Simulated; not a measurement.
Structure (in its standard cell), coordinates from a relaxation at fixed volume with the program, DFT PBEsol, scalar-relativistic, plane waves, PAW; the starting structure was generated, so it need not be a known form of this composition:

```yaml
crystal:
  lattice:
    - [4.30248, 0.00000, 0.00000]
    - [0.00000, 4.30248, 0.00000]
    - [0.00000, 0.00000, 7.20561]
  atoms:
    - { symbol: Br, position: [0.50000, 0.50000, 0.33537] }
    - { symbol: Br, position: [0.50000, 0.50000, 0.66463] }
    - { symbol: Fr, position: [0.00000, 0.00000, 0.00000] }
    - { symbol: F, position: [0.50000, 0.50000, 0.00000] }
```

Q: Predict the [221] zone-axis pattern (200 kV, kinematic, B = 0.5 Å²).

A: The spots form a centred rectangular net whose two shortest vectors correspond to d = 3.04 Å and 2.76 Å, 63.0° apart. They are -1 1 0 and -1 0 2. The pattern has symmetry 2mm. No reflection of this zone is absent.

Strongest reflections with d > 0.93 Å, one of each family (|F|² from tabulated Gaussian fits of the electron scattering factors, times a small damping for the curvature of the Ewald sphere):

```
    hkl  d (Å)  I (strongest = 100)
 1 -1 0  3.042                  100
 1 0 -2  2.762                   32
 2 -2 0  1.521                   28
2 -1 -2  1.697                   13
 3 -3 0  1.014                    9
3 -2 -2  1.133                    5
```

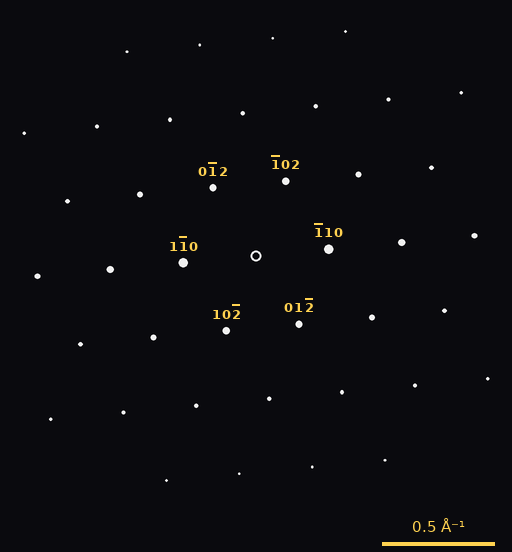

Calculated pattern, seen from the source side with [221] pointing towards the source.

Cost: a run of the PBEsol fixed-volume relaxation behind this (4 atoms in its input) took 7.3 s (wall time) on 4 threads of Intel Xeon Platinum 8559C (Emerald Rapids), with a peak memory of 0.87 GiB. The command was `dft run input.yaml --threads 4 --pin off --max-ram 4096MiB --backend cpu --events-out ev --progress --plain --runs-dir out`. The host was shared, and the program was a development build.
